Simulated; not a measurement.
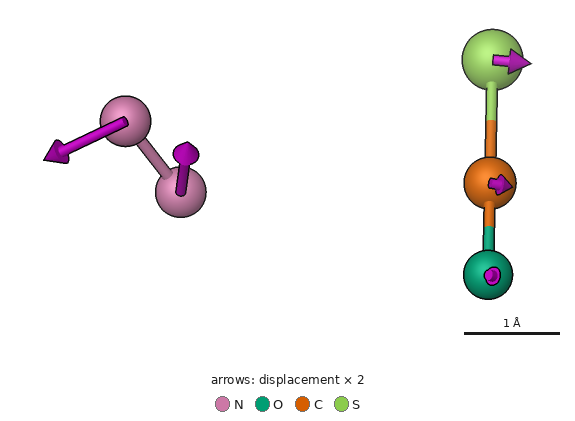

A relaxation of CN2SO. The starting structure is drawn; purple arrows show the displacements, 2 times their true length. The two geometries are superimposed by the best rigid fit.

Style: ball-and-stick. Shown at a tilt.

Method: RKS PBE0-D4/def2-TZVP.

The input:
```yaml
crystal:
  periodic: [false, false, false]
  atoms:
    - {symbol: N, position_ang: [0.236699, 0.457628, -2.454152]}
    - {symbol: N, position_ang: [-0.412786, -0.172374, -1.807953]}
    - {symbol: O, position_ang: [-1.067690, 0.564278, 1.482218]}
    - {symbol: C, position_ang: [-0.057456, -0.028514, 1.427317]}
    - {symbol: S, position_ang: [1.301233, -0.821018, 1.352569]}
basis:
  gaussian: {orbitals: def2-TZVP}
hamiltonian: {xc: pbe0, dispersion: d4}
relax: {f_tol: 0.005, max_steps: 200}
```

Run as
```bash
dft run in.yaml --threads 4 --pin off --events-out ev --progress --plain --max-ram 9574MiB
```

Which element moves most?

Nitrogen: up to 0.54 Å, against 0.21 Å for sulfur.

What did the optimiser do to the structure, and how much energy did it gain?

The energy falls by 1.70 kcal/mol in 48 accepted moves (63 points after the start). Largest force component: 1.9 eV/Å at the start, 0.00053 eV/Å at the end. The line search rejected the trial steps at points 2, 5, 7, 9, 16, 19, 23, 25 and more of the run, counted from 0. The forces were under the threshold at step 17 (counted from 0), but the run went on from there. N1 moves most after the best rigid fit: 0.54 Å. Largest moves by element: N 0.54 Å, S 0.21 Å, C 0.14 Å, O 0.11 Å. Near-neighbour distances that change, for instance: N1–N2 1.112 → 1.089 Å, O3–C4 1.173 → 1.152 Å, C4–S5 1.575 → 1.558 Å. Cost: 78 s on 4 threads of Arm Neoverse V2 (shared host).

Limits of the set-up: the start holds two separate molecules, 3.3 Å apart at their closest, whose relative position is a soft coordinate.
